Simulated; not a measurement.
# C5H4O3 (citraconic anhydride) at HF/6-31G(d) (spherical functions)

What is the vertical ionisation energy of C5H4O3 (citraconic anhydride) at HF/6-31G* (spherical functions)? 

The calculation is run with an electronic-structure code.

40 further runs of the same task are left out: 40 set aside as unsound or not needed. Runs told in other sessions of the task aren't counted.

## 1. The system as given

The species is C5H4O3 (12 atoms), meant as a singlet with charge 0. SMILES: `CC1=CC(=O)OC1=O`. Geometry: relaxed at PBE0-D4/def2-TZVP.

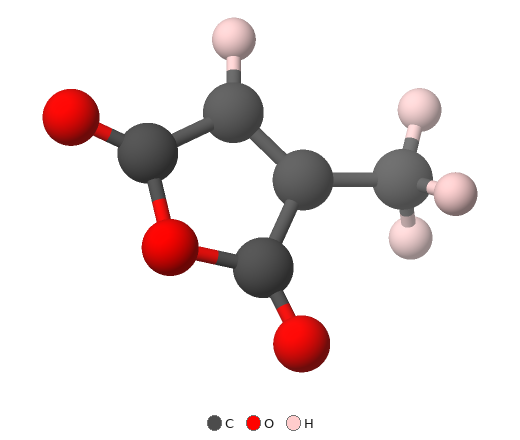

Viewed from a chosen angle; carbon dark grey, oxygen red, hydrogen pink.

## 2. The energy at HF/6-31G(d) (spherical functions)

File job.yaml:

```yaml
crystal:
  periodic: [false, false, false]
  atoms:
    - {symbol: C, position_ang: [0.713710, -1.599350, -0.135210]}
    - {symbol: C, position_ang: [0.131570, -0.247410, -0.032160]}
    - {symbol: C, position_ang: [0.567180, 0.944030, -0.438050]}
    - {symbol: C, position_ang: [-0.431120, 1.963650, -0.067130]}
    - {symbol: O, position_ang: [-0.428820, 3.137560, -0.243250]}
    - {symbol: O, position_ang: [-1.475470, 1.319430, 0.575970]}
    - {symbol: C, position_ang: [-1.189580, -0.020470, 0.625950]}
    - {symbol: O, position_ang: [-1.915070, -0.818660, 1.124880]}
    - {symbol: H, position_ang: [0.839910, -2.031150, 0.861110]}
    - {symbol: H, position_ang: [1.675910, -1.584020, -0.644930]}
    - {symbol: H, position_ang: [0.030900, -2.262740, -0.672450]}
    - {symbol: H, position_ang: [1.480870, 1.199160, -0.954740]}
basis:
  gaussian: {orbitals: 6-31G_st_-spherical.json}
accuracy: high
output: {orbitals: {seedname: orbitals}}
hamiltonian: {xc: hf}
```

The basis set 6-31G* is read from a file made from the Basis Set Exchange's data (not shown).

Started as:

```bash
$ dft run job.yaml --threads 1 --pin off --max-ram 3480MiB --events-out events.jsonl --progress --plain --runs-dir runs
```

Output:

```text
Warning: RAYON_NUM_THREADS=1 ignored (pool sized by the plan → 1); use --threads N
Functional definition: HF
  name "HF"
  exchange = exact_x
  correlation = 0
2890 factors; integrals over basis functions are off by at most 9.1e-9 eV
mean field evaluation 1: about -11320.4855 eV, gradient 5.6e1 eV
mean field evaluation 2: about -11320.6367 eV, gradient 5.6e1 eV
mean field evaluation 4: about -11327.1963 eV, gradient 5.7e0 eV
mean field evaluation 8: about -11327.3251 eV, gradient 6.9e-1 eV
mean field evaluation 16: about -11327.3287 eV, gradient 1.5e-7 eV
mean field -11327.32867897 eV, -416.2716510130 hartree, gradient 1.1e-8 eV, S^2 0.000000; 0 other end points of the search recorded, 0 dependent functions left out
reference -11327.32867897 eV, -416.2716510130 hartree; 29, 29 occupied and 91, 91 virtual orbitals, 2890 factors
Total energy: -11327.32867897 eV, -416.2716510130 hartree
```

Wall time 6.3 s (1 thread of Intel Xeon Platinum 8488C (Sapphire Rapids), shared host); peak memory 0.47 GiB.

## 3. The doublet cation, same level

File molecule.yaml:

```yaml
basis:
  gaussian:
    orbitals: 6-31G_st_-spherical.json
crystal:
  periodic: [false, false, false]
  atoms:
    - {symbol: C, position_ang: [0.713710, -1.599350, -0.135210]}
    - {symbol: C, position_ang: [0.131570, -0.247410, -0.032160]}
    - {symbol: C, position_ang: [0.567180, 0.944030, -0.438050]}
    - {symbol: C, position_ang: [-0.431120, 1.963650, -0.067130]}
    - {symbol: O, position_ang: [-0.428820, 3.137560, -0.243250]}
    - {symbol: O, position_ang: [-1.475470, 1.319430, 0.575970]}
    - {symbol: C, position_ang: [-1.189580, -0.020470, 0.625950]}
    - {symbol: O, position_ang: [-1.915070, -0.818660, 1.124880]}
    - {symbol: H, position_ang: [0.839910, -2.031150, 0.861110]}
    - {symbol: H, position_ang: [1.675910, -1.584020, -0.644930]}
    - {symbol: H, position_ang: [0.030900, -2.262740, -0.672450]}
    - {symbol: H, position_ang: [1.480870, 1.199160, -0.954740]}
total_charge: 1
magnetization:
  spin_polarized: true
  initial_magnetization: 1
hamiltonian:
  xc: hf
accuracy: high
output: {orbitals: {seedname: orbitals}}
```

The basis set 6-31G* is read from a file made from the Basis Set Exchange's data (not shown).

Started as:

```bash
$ dft run molecule.yaml --threads 1 --pin off --max-ram 3480MiB --events-out events.jsonl --progress --plain --runs-dir runs
```

Output (excerpt; [...] marks lines left out):

```text
Warning: RAYON_NUM_THREADS=1 ignored (pool sized by the plan → 1); use --threads N
Functional definition: HF
  name "HF"
[...]
2888 factors; integrals over basis functions are off by at most 9.1e-9 eV
[...]
mean field -11317.58802909 eV, -415.9136887324 hartree, gradient 3.8e-8 eV, S^2 0.866364; 4 other end points of the search recorded, 0 dependent functions left out
reference -11317.58802909 eV, -415.9136887324 hartree; 29, 28 occupied and 91, 92 virtual orbitals, 2888 factors
Total energy: -11317.58802909 eV, -415.9136887324 hartree
```

Wall time 64 s (1 thread of Intel Xeon Platinum 8488C (Sapphire Rapids), shared host); peak memory 0.66 GiB.

## 4. What came out

Level: HF/6-31G* (spherical functions).

| quantity | value |
| --- | --- |
| singlet C5H4O3: total energy | -416.27165 Eh |
| singlet C5H4O3: HOMO energy | -11.55 eV |
| singlet C5H4O3: LUMO energy | 1.10 eV |
| singlet C5H4O3: HOMO–LUMO gap | 12.64 eV |
| doublet cation: total energy | -415.91369 Eh |
| doublet cation: HOMO energy (highest over α and β) | -17.13 eV |
| doublet cation: LUMO energy (lowest over α and β) | -6.73 eV |
| doublet cation: ⟨S²⟩ | 0.866 |
| vertical ionisation energy (to the doublet cation) | 9.741 eV |

What this shows: The vertical ionisation energy comes to 9.74 eV (225 kcal/mol). The negative HOMO energy of the first species, 11.55 eV, lies 1.81 eV above that difference. ⟨S²⟩ (doublet cation) is 0.87 where a pure doublet has 0.75: the reference is spin-contaminated.
